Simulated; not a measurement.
# Phonons of PbSe (Clausthalite, Fm-3m) against volume

Aim: how do the optical modes of PbSe (Clausthalite, Fm-3m) move with volume?

Method: DFT LDA, scalar-relativistic, plane waves, PAW; PAW set soft_1.

## (1) Starting point

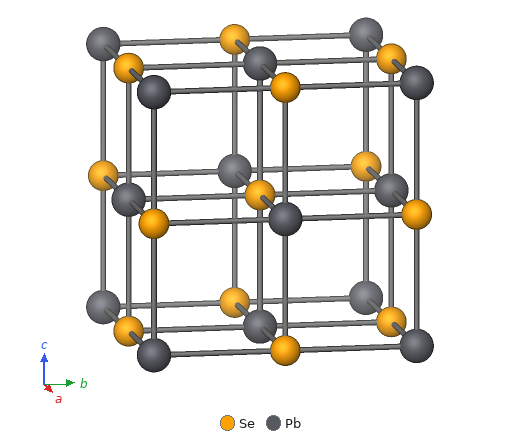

The starting structure, seen slightly off an axis (selenium orange, lead dark grey). This picture shows the conventional cell, with its axes. Some periodic images of atoms are drawn too.

## (2) Relaxation

Harmonic phonons are second derivatives at a point where the forces vanish, and they are wanted at zero stress, so atoms and cell are relaxed first.

The input, input.yaml:

```yaml
crystal:
  lattice:
    - [0.0, 3.06065, 3.06065]
    - [3.06065, 0.0, 3.06065]
    - [3.06065, 3.06065, 0.0]
  atoms:
    - { symbol: Se, position: [0.5, 0.5, 0.5] }
    - { symbol: Pb, position: [0.0, 0.0, 0.0] }
kpoints:
  mp_grid: { grid: [10, 10, 10] }
hamiltonian:
  xc: lda
  pseudopotentials: { kind: paw, paw: { folder: soft_1 }, xc_functional: pbe }
scf:
  occupations: { method: gaussian, width: 0.01 }
output:
  forces: true
  stress: true
  eigenvalues: true
  write_density: true
  write_potential: true
  elf: true
  volumetric_format: npy
relax:
  adjacent_minimum: "off"
  f_tol: 0.005
  max_steps: 80
  cell: { stress_tol: 0.05 }
```

Command:

```sh
$ dft run input.yaml --threads 4 --pin off --max-ram 10240MiB --backend cpu --events-out ev --progress --plain --runs-dir out
```

Numbers of over 12 decimals in the logs are rounded to 6 here.

Log:

```text
Engine: dft, x86_64-unknown-linux-gnu
Pseudopotentials: kind: paw
Pseudopotential: Se, paw, valence charge 16, recommended cutoff 420 eV (normal), soft_1/Se.paw
Pseudopotential: Pb, paw, valence charge 14, recommended cutoff 420 eV (normal), soft_1/Pb.paw
Functional definition: SPW92
  exchange = slater_x
  correlation = pw_c
Crystal: 2 atoms, lattice volume = 57.342 Å³
Basis set: ecut = 420 eV, 1139 PW (Γ)
Bands: 19, of which v1, the nominal top of the filled ones, is band 15 counted from 1 (14 counted from 0)
Symmetry: 48 space group operations
Space group: Fm-3m (ITA 225), of the structure as read, at distance tolerance 3.9e-5 Å
k-points: 47 of 1000
Non-local potential: Se, projectors of the file, l = 0: 2, l = 1: 2, l = 2: 3, l = 3: 1
Non-local potential: Pb, projectors of the file, l = 0: 2, l = 1: 2, l = 2: 2, l = 3: 1
PAW form: soft (Blöchl's): semilocal exchange-correlation on the pseudo side does not see the compensation charge
PAW frozen core: Se, regenerated for the run's functional, and the local potential with it (the file was generated under x = pbe(κ = 0.804, μ = 0.219515), c = pbe(β = 0.066725))
PAW frozen core: Pb, regenerated for the run's functional, and the local potential with it (the file was generated under x = pbe(κ = 0.804, μ = 0.219515), c = pbe(β = 0.066725))
PAW one-centre angular grid: Se, 590 points (default); XC on 64 Gauss nodes
PAW one-centre angular grid: Pb, 590 points (default); XC on 64 Gauss nodes
Initial density: superposition of atomic densities (chi_scale 0.1, normalization cell, long waves kept (reshape's long-wave potential 0.00 eV rms))
Initial wavefunctions: pseudopotential atomic-orbital guess
Functional: x = slater, c = lda
SCF iter   1: F=—  HF=-16988.541380 eV  |F-HF|=—  |Δ(HF+E_count)|=         —  Δρ=2.02e-2  dr2=3.73e-1  ethr=3.10e-3  ⟨swp⟩=6.9  Hψ=4477  notcnv=0
preconditioner: auto → none  [insulator: Δε(μ)=0.396 eV  Ē_g=15.143 eV  σ=0.010 eV  W_gap=1.00  n_scr=14 (ndim 8)  ℏωp=21.9 eV  f_vac=0.000  D(μ)=0.00/eV (n_scr^D=0)  ε∞_Penn≈3.1]
SCF iter   2: F=—  HF=-16988.459045 eV  |F-HF|=—  |Δ(HF+E_count)|=   8.23e-2  Δρ=9.71e-3  dr2=8.27e-2  ethr=1.24e-3  ⟨swp⟩=2.0  Hψ=1438  notcnv=0
SCF iter   3: F=—  HF=-16988.437164 eV  |F-HF|=—  |Δ(HF+E_count)|=   2.19e-2  Δρ=9.03e-4  dr2=3.10e-4  ethr=2.76e-4  ⟨swp⟩=2.5  Hψ=1255  notcnv=0
SCF iter   4: F=—  HF=-16988.436968 eV  |F-HF|=—  |Δ(HF+E_count)|=   1.96e-4  Δρ=2.96e-4  dr2=1.93e-5  ethr=1.03e-6  ⟨swp⟩=2.0  Hψ=2034  notcnv=0
SCF iter   5: F=—  HF=-16988.436966 eV  |F-HF|=—  |Δ(HF+E_count)|=   2.08e-6  Δρ=8.78e-5  dr2=2.52e-6  ethr=6.45e-8  ⟨swp⟩=2.0  Hψ=1598  notcnv=0
SCF iter   6: F=-16988.436965 eV  HF=-16988.436965 eV  |F-HF|=2.28e-8  |Δ(HF+E_count)|=   4.07e-7  Δρ=1.97e-5  dr2=6.30e-8  ethr=3.33e-10  ⟨swp⟩=8.0  Hψ=6546  notcnv=0
SCF 1 converged in 6 iterations: F = -16988.436965 eV  dr2 = 6.30e-8
  greatest PAW one-centre occupation: 1.000 electrons in one spin orbital (limit 2), on the Se atom at site 0 (counted from 0), in its partial waves of l = 2
relax step   1: F+E_penalty+E_count = -16988.43696518 eV  Δ(F+E_penalty+E_count) = +0.000e0 eV  max|allowed force component| = 3.147e-30 eV/Å  Δτ_max = 0.0000 Å  P = -2.100 GPa  Ω = 57.342 Å³  (6 SCF iters, dr2 threshold 1.00e-7 eV, accepted)
Crystal: 2 atoms, lattice volume = 53.999 Å³
Basis set: ecut = 420 eV, 1067 PW (Γ)
Initial density: handed on by an earlier stage of this run
Initial wavefunctions: those handed on with the density
iter 1 solved again at ethr=4.56e-6 eV; its pass at ethr=3.10e-3 eV (dr2=1.37e-3 eV) is discarded
SCF iter   1: F=—  HF=-16988.448494 eV  |F-HF|=—  |Δ(HF+E_count)|=         —  Δρ=1.33e-3  dr2=1.29e-3  ethr=4.56e-6  ⟨swp⟩=2.5  Hψ=6012  notcnv=0
preconditioner: auto → none  [insulator: Δε(μ)=0.017 eV  Ē_g=15.415 eV  σ=0.010 eV  W_gap=0.77  n_scr=14 (ndim 8)  ℏωp=22.6 eV  f_vac=0.009  D(μ)=0.44/eV (n_scr^D=0)  ε∞_Penn≈3.1]
SCF iter   2: F=—  HF=-16988.448201 eV  |F-HF|=—  |Δ(HF+E_count)|=   2.93e-4  Δρ=6.54e-4  dr2=2.88e-4  ethr=4.31e-6  ⟨swp⟩=2.0  Hψ=1108  notcnv=0
SCF iter   3: F=—  HF=-16988.448139 eV  |F-HF|=—  |Δ(HF+E_count)|=   6.23e-5  Δρ=9.21e-5  dr2=2.66e-6  ethr=9.59e-7  ⟨swp⟩=2.0  Hψ=1265  notcnv=0
SCF iter   4: F=—  HF=-16988.448138 eV  |F-HF|=—  |Δ(HF+E_count)|=   1.22e-6  Δρ=3.11e-5  dr2=1.71e-7  ethr=8.88e-9  ⟨swp⟩=2.0  Hψ=1598  notcnv=0
iter 5 did not close the SCF: its close was put off for the readings that it lacked (scf_convergence_deferred on its scf_iter line)
SCF iter   5: F=-16988.448138 eV  HF=-16988.448138 eV  |F-HF|=3.81e-9  |Δ(HF+E_count)|=   2.05e-8  Δρ=3.08e-6  dr2=2.77e-9  ethr=5.71e-10  ⟨swp⟩=2.0  Hψ=1593  notcnv=0
SCF iter   6: F=-16988.448138 eV  HF=-16988.448138 eV  |F-HF|=2.55e-10  |Δ(HF+E_count)|=   2.04e-9  Δρ=8.14e-7  dr2=3.63e-10  ethr=9.25e-12  ⟨swp⟩=5.0  Hψ=4936  notcnv=0
SCF 2 converged in 6 iterations: F = -16988.448138 eV  dr2 = 3.63e-10
relax step   2: F+E_penalty+E_count = -16988.44813767 eV  Δ(F+E_penalty+E_count) = -1.117e-2 eV  max|allowed force component| = 3.123e-30 eV/Å  Δτ_max = 0.0000 Å  P = +1.199 GPa  Ω = 53.999 Å³  energy of the carried Pulay correction = +5.148e-4 eV  (6 SCF iters, dr2 threshold 2.00e-7 eV, accepted)
Crystal: 2 atoms, lattice volume = 55.168 Å³
iter 1 solved again at ethr=8.09e-7 eV; its pass at ethr=3.10e-3 eV (dr2=2.43e-4 eV) is discarded
SCF iter   1: F=—  HF=-16988.452306 eV  |F-HF|=—  |Δ(HF+E_count)|=         —  Δρ=5.00e-4  dr2=1.90e-4  ethr=8.09e-7  ⟨swp⟩=2.5  Hψ=6151  notcnv=0
preconditioner: auto → none  [insulator: Δε(μ)=0.059 eV  Ē_g=15.321 eV  σ=0.010 eV  W_gap=1.00  n_scr=14 (ndim 8)  ℏωp=22.4 eV  f_vac=0.016  D(μ)=0.00/eV (n_scr^D=0)  ε∞_Penn≈3.1]
SCF iter   2: F=—  HF=-16988.452265 eV  |F-HF|=—  |Δ(HF+E_count)|=   4.16e-5  Δρ=2.44e-4  dr2=3.25e-5  ethr=6.34e-7  ⟨swp⟩=2.0  Hψ=1240  notcnv=0
SCF iter   3: F=—  HF=-16988.452261 eV  |F-HF|=—  |Δ(HF+E_count)|=   4.26e-6  Δρ=1.05e-4  dr2=6.91e-6  ethr=1.08e-7  ⟨swp⟩=2.9  Hψ=1590  notcnv=0
SCF iter   4: F=-16988.452260 eV  HF=-16988.452260 eV  |F-HF|=4.04e-10  |Δ(HF+E_count)|=   8.38e-7  Δρ=1.61e-5  dr2=5.73e-8  ethr=6.67e-10  ⟨swp⟩=8.3  Hψ=7057  notcnv=0
SCF 3 converged in 4 iterations: F = -16988.452260 eV  dr2 = 5.73e-8
relax step   3: F+E_penalty+E_count = -16988.45225967 eV  Δ(F+E_penalty+E_count) = -4.122e-3 eV  max|allowed force component| = 2.021e-30 eV/Å  Δτ_max = 0.0000 Å  P = -0.031 GPa  Ω = 55.168 Å³  energy of the carried Pulay correction = +3.297e-4 eV  (4 SCF iters, dr2 threshold 2.00e-7 eV, accepted)
Initial wavefunctions: pseudopotential atomic-orbital guess (no wavefunctions were taken with the density)
iter 1 solved again at ethr=5.82e-8 eV; its pass at ethr=3.10e-3 eV (dr2=1.74e-5 eV) is discarded
SCF iter   1: F=—  HF=-16988.451942 eV  |F-HF|=—  |Δ(HF+E_count)|=         —  Δρ=4.30e-5  dr2=1.65e-7  ethr=5.82e-8  ⟨swp⟩=3.5  Hψ=7317  notcnv=0
preconditioner: auto → none  [insulator: Δε(μ)=0.058 eV  Ē_g=15.325 eV  σ=0.010 eV  W_gap=1.00  n_scr=14 (ndim 8)  ℏωp=22.4 eV  f_vac=0.016  D(μ)=0.00/eV (n_scr^D=0)  ε∞_Penn≈3.1]
SCF iter   2: F=—  HF=-16988.451942 eV  |F-HF|=—  |Δ(HF+E_count)|=   9.97e-8  Δρ=2.13e-5  dr2=3.99e-8  ethr=5.49e-10  ⟨swp⟩=2.0  Hψ=1595  notcnv=0
SCF iter   3: F=—  HF=-16988.451942 eV  |F-HF|=—  |Δ(HF+E_count)|=   3.03e-8  Δρ=4.87e-6  dr2=8.11e-9  ethr=1.33e-10  ⟨swp⟩=2.1  Hψ=1107  notcnv=0
SCF iter   4: F=—  HF=-16988.451942 eV  |F-HF|=—  |Δ(HF+E_count)|=  6.18e-10  Δρ=1.29e-6  dr2=1.03e-9  ethr=2.70e-11  ⟨swp⟩=2.8  Hψ=1532  notcnv=0
SCF iter   5: F=-16988.451942 eV  HF=-16988.451942 eV  |F-HF|=1.46e-11  |Δ(HF+E_count)|=  3.13e-10  Δρ=2.67e-7  dr2=1.83e-11  ethr=1.00e-12  ⟨swp⟩=4.9  Hψ=4870  notcnv=0
SCF 4 converged in 5 iterations: F = -16988.451942 eV  dr2 = 1.83e-11
relax step   4: F+E_penalty+E_count = -16988.45194164 eV  Δ(F+E_penalty+E_count) = +3.180e-4 eV  max|allowed force component| = 6.960e-30 eV/Å  Δτ_max = 0.0000 Å  P = -0.033 GPa  Ω = 55.168 Å³  stress off target by 3.27e-2 GPa  SCF on the basis re-selected at this cell (its energy is not comparable with the rows above)  (5 SCF iters)
basis re-selected at this cell: Δ(F+E_penalty+E_count) = +3.180e-4 eV, ΔP = -0.001 GPa vs the last step (what re-selecting the basis moved, of the pressure what is left beyond the Pulay correction that the steps carried, after the strain that the cell walked since its last selection, with what the two solves' SCF thresholds leave and, on support functions, any second-order correction that the steps lacked; it is no m [...]
SCF converged after 5 iterations
Free energy (F): -16988.451942 eV
Harris-Foulkes:  -16988.451942 eV  (|F-HF|=1.46e-11)
Internal energy: -16988.451942 eV  (E = F + TS)
E sigma→0 (E₀):  -16988.451942 eV
Fermi energy:    9.288012 eV
--- Per-component energies (eV) ---
  E_band       = -423.557698
  E_kinetic    = 404.605410
  E_local      = -3666.318101  (includes V_loc(G=0)·N_el)
  E_nonlocal   = -40.968611
  E_hartree    = 1786.495444
  E_xc         = -290.401986
  E_vxc        = -230.887853  (∫ρ·V_xc dr)
  E_paw        = -12133.242461  (= ΣΔE_a)
  E_vpaw       = -462.978955  (= ΣTr[D̂ρ^β])
  E_aug_tail   = -0.000354  (compensation charges beyond the density's cutoff)
  E_ewald      = -3050.761018
  E_core_change = 2.139736  (= ΣΔE_core)
  E_smearing   = -0.000000  (= −TS)
  E_closure    = 0.000000  (closes the sum)
  Σ components = -16988.451942   (vs F -16988.451942, Δ=0.00e0)
--- Forces (eV/Å), atoms counted from 1 ---
  atom   1  Se    -0.00000000     0.00000000     0.00000000
  atom   2  Pb     0.00000000    -0.00000000     0.00000000
  max |Σ_I F_I| component: 1.40e-29 eV/Å
--- Stress (GPa, compression-positive) ---
       -0.032650      -0.000000      -0.000000
       -0.000000      -0.032650       0.000000
       -0.000000      -0.000000      -0.032650
  P = ⅓ Tr σ = -0.0327 GPa (-0.327 kbar)
--- Band table (eV; the first three rows and the last of 47) ---
  k-point 0: bands = [... 11 lower, 2.8590, 7.2143, 7.2143, 7.2143, 13.9346, 13.9346, 13.9346, 15.6754]
  k-point 1: bands = [... 11 lower, 2.5700, 7.2432, 7.2432, 7.4195, 13.1387, 13.4451, 13.4451, 15.4965]
  k-point 2: bands = [... 11 lower, 1.8774, 7.3292, 7.3292, 7.8706, 11.8747, 12.5163, 12.5163, 15.4695]
  k-point 46: bands = [... 11 lower, 1.0245, 4.4480, 5.0020, 7.9898, 11.4909, 13.7529, 14.5167, 16.2368]
--- Relaxed structure (3 steps of the walk, 3 accepted, 1 SCFs on fresh bases) ---
  F+E_penalty+E_count = -16988.45194164 eV   max|allowed force component| = 6.960e-30 eV/Å   (the final SCF, on the basis selected at the relaxed cell)
  cell:  # Å, volume = 55.1677 Å³
    - [0, 3.021470, 3.021470]
    - [3.021470, 0, 3.021470]
    - [3.021470, 3.021470, 0]
  atoms:
    - { symbol: Se, position: [0.5, 0.5, 0.5] }
    - { symbol: Pb, position: [0, 0, 0] }
```

Elapsed: 2 s, on 4 threads of INTEL XEON PLATINUM 8581C at 2.30GHz (Emerald Rapids), shared host; peak memory 0.44 GiB.

Step by step:

```tsv
step	energy less that of the first step (eV)	largest force component (eV/Å)	pressure (GPa)	volume (Å³)
1	0.0000	0.0000	-2.10	57.34
2	-0.0112	0.0000	1.20	54.00
3	-0.0153	0.0000	-0.03	55.17
4*	-0.0150	0.0000	-0.03	55.17
```

Relaxation steps marked * repeat the geometry before them on a plane-wave basis chosen anew for their cell, so energy and pressure can jump there.

The run keeps the 48 symmetry operations that it works with, so distortions that break them were not tested.

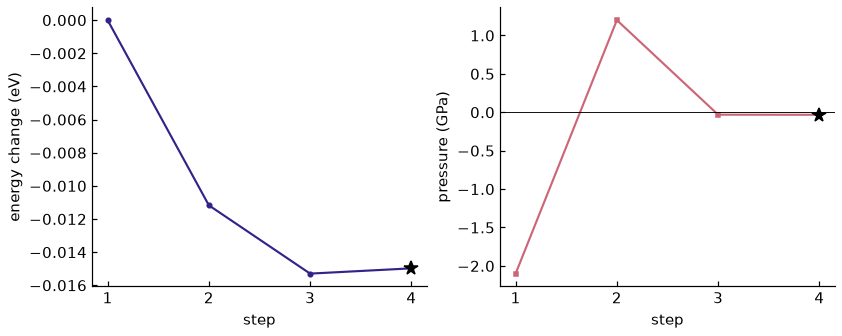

Energy and pressure along the relaxation. Stars mark steps on a basis chosen anew.

```tsv
conventional cell, symmetrised	before	after	change
a (Å)	6.121	6.043	-1.3 %
b (Å)	6.121	6.043	-1.3 %
c (Å)	6.121	6.043	-1.3 %
volume (Å³/atom)	28.67	27.58	-3.8 %
```

The relaxed structure:

```xyz
2
Lattice="0.0000 3.0215 3.0215 3.0215 0.0000 3.0215 3.0215 3.0215 0.0000" Properties=species:S:1:pos:R:3 pbc="T T T"
Se    3.0215    3.0215    3.0215
Pb    0.0000    0.0000    0.0000
```

Numbers from this step:

```yaml
pressure: -0.03265 GPa
volume_per_atom: 27.58 Å³
gap_on_the_k_mesh: 0.05845 eV
```

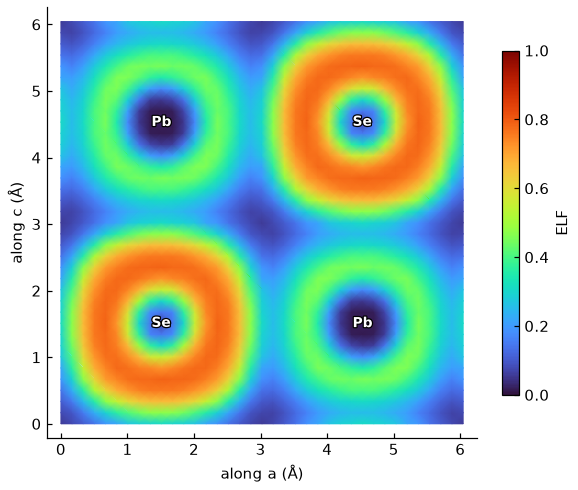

ELF in the ac plane of the conventional cell at fractional y = 0.000, with atoms of Se and Pb within 0.2 Å of it. It is the smooth field of the valence electrons, not physical close to the nuclei. The map starts off the cell's origin, so that atoms lie inside it.

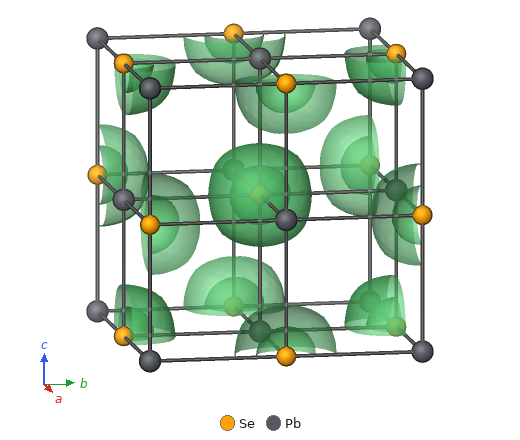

Surface of ELF = 0.71.

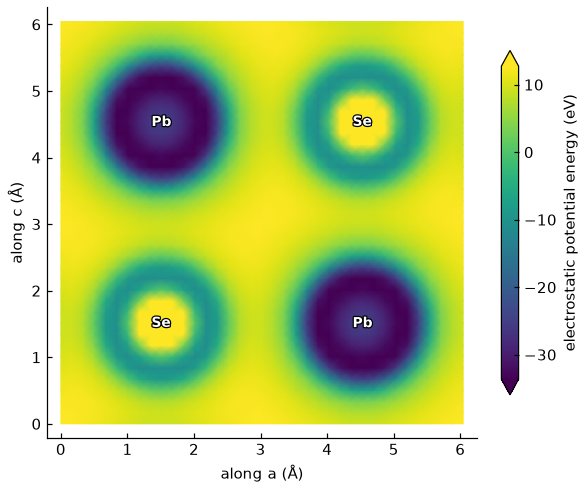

Electrostatic potential energy in the ac plane of the conventional cell at fractional y = 0.000, with atoms of Se and Pb within 0.2 Å of it. With pseudopotentials it is smooth inside the atoms' cores, unlike the true potential. The map starts off the cell's origin, so that atoms lie inside it.

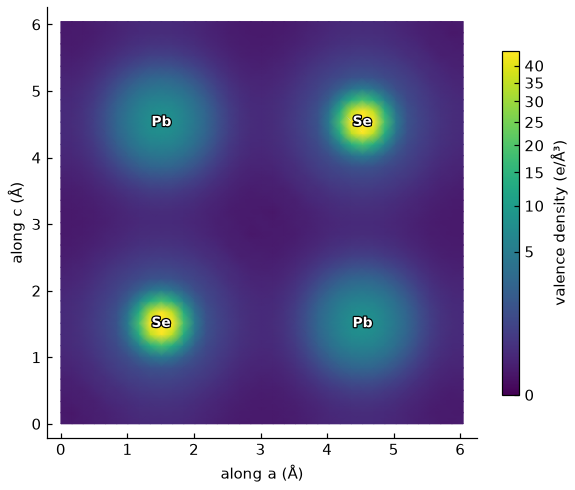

Valence density in the ac plane of the conventional cell at fractional y = 0.000, with atoms of Se and Pb within 0.2 Å of it. It is the smooth field of the valence electrons, not physical close to the nuclei. The map starts off the cell's origin, so that atoms lie inside it. The colour scale is stretched toward low values.

In this step the volume went from 28.67 to 27.58 Å³/atom.

## (3) Tight relaxation

Phonons need small forces and stress, so the relaxation is finished with tight tolerances on 12×12×12 k points.

input.yaml, the sections that differ from step 2:

```yaml
crystal:
  lattice:
    - [0.0, 3.0214696482, 3.0214696482]
    - [3.0214696482, 0.0, 3.0214696482]
    - [3.0214696482, 3.0214696482, 0.0]
  atoms:
    - { symbol: Se, position: [0.5, 0.5, 0.5] }
    - { symbol: Pb, position: [0.0, 0.0, 0.0] }
kpoints:
  mp_grid: { grid: [12, 12, 12] }
relax:
  adjacent_minimum: "off"
  f_tol: 0.001
  max_steps: 60
  cell: { stress_tol: 0.01 }
# hamiltonian, scf, output: as in step 2
```

Log:

```text
[...]
Crystal: 2 atoms, lattice volume = 55.168 Å³
Basis set: ecut = 420 eV, 1067 PW (Γ)
Bands: 19, of which v1, the nominal top of the filled ones, is band 15 counted from 1 (14 counted from 0)
Symmetry: 48 space group operations
[...]
k-points: 72 of 1728
[...]
k-point 71: bands = [... 11 lower, 0.9759, 4.7181, 4.7181, 8.4065, 11.0081, 14.1517, 14.1517, 16.9940]
--- Relaxed structure (3 steps of the walk, 3 accepted, 1 SCFs on fresh bases) ---
[...]
cell:  # Å, volume = 55.1400 Å³
    - [0, 3.020964, 3.020964]
    - [3.020964, 0, 3.020964]
    - [3.020964, 3.020964, 0]
  atoms:
    - { symbol: Se, position: [0.5, 0.5, 0.5] }
    - { symbol: Pb, position: [0, 0, 0] }
[key lines of the parts left out:]
SCF converged after 4 iterations
Free energy (F): -16988.451681 eV
Fermi energy:    9.296223 eV
P = ⅓ Tr σ = -0.0001 GPa (-0.001 kbar)
```

Elapsed: 2.4 s, on 4 threads; peak memory 0.46 GiB; 8.1 s of CPU time.

Little changed from the start: no atom moved by 0.005 Å and no cell edge by 0.1 %.

This step gave:

```yaml
pressure: -8.44e-5 GPa
volume_per_atom: 27.57 Å³
gap_on_the_k_mesh: 0.05652 eV
```

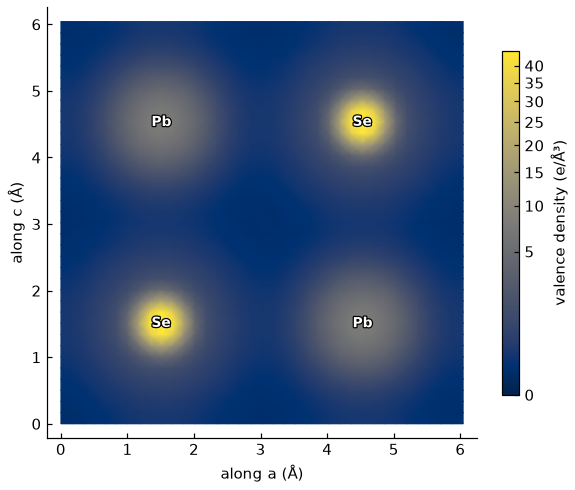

Valence density in the ac plane of the conventional cell at fractional y = 0.000, with atoms of Se and Pb within 0.2 Å of it. It is the smooth field of the valence electrons, not physical close to the nuclei. The map starts off the cell's origin, so that atoms lie inside it. The colour scale is stretched toward low values.

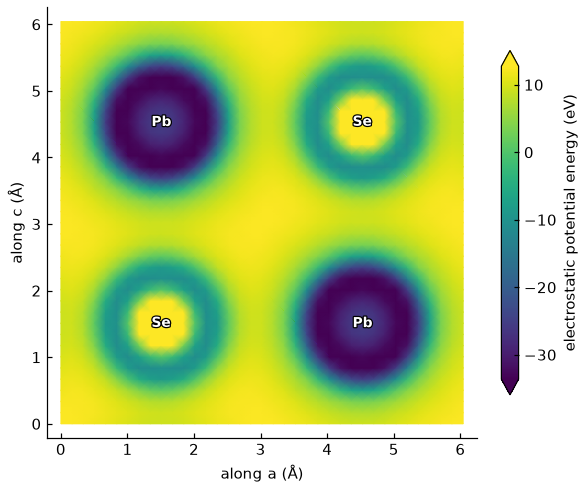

Electrostatic potential energy in the ac plane of the conventional cell at fractional y = 0.000, with atoms of Se and Pb within 0.2 Å of it. With pseudopotentials it is smooth inside the atoms' cores, unlike the true potential. The map starts off the cell's origin, so that atoms lie inside it.

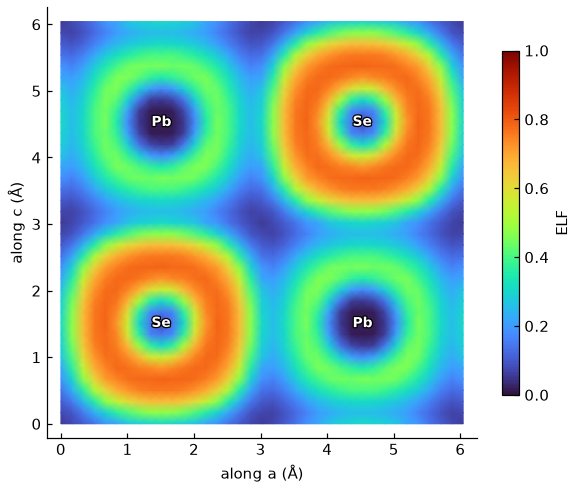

ELF in the ac plane of the conventional cell at fractional y = 0.000, with atoms of Se and Pb within 0.2 Å of it. It is the smooth field of the valence electrons, not physical close to the nuclei. The map starts off the cell's origin, so that atoms lie inside it.

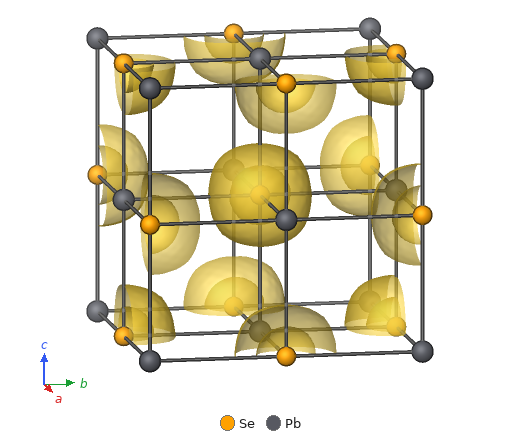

Surface of ELF = 0.71.

The forces vanish by symmetry and the pressure is 0.000 GPa, within the tolerances set. The cell now holds 27.57 Å³/atom.

(Continued in part 2 of 2.)

[Logs are printed without paths, hosts, clocks, repeated set-up lines and the standing remarks that a program may print on its own settings, such as how far it seeks lower states.]

[Hosts, paths, dates, database ids (printed as entryN), source tags and the programs' standing remarks are cut or masked in the printed files.]
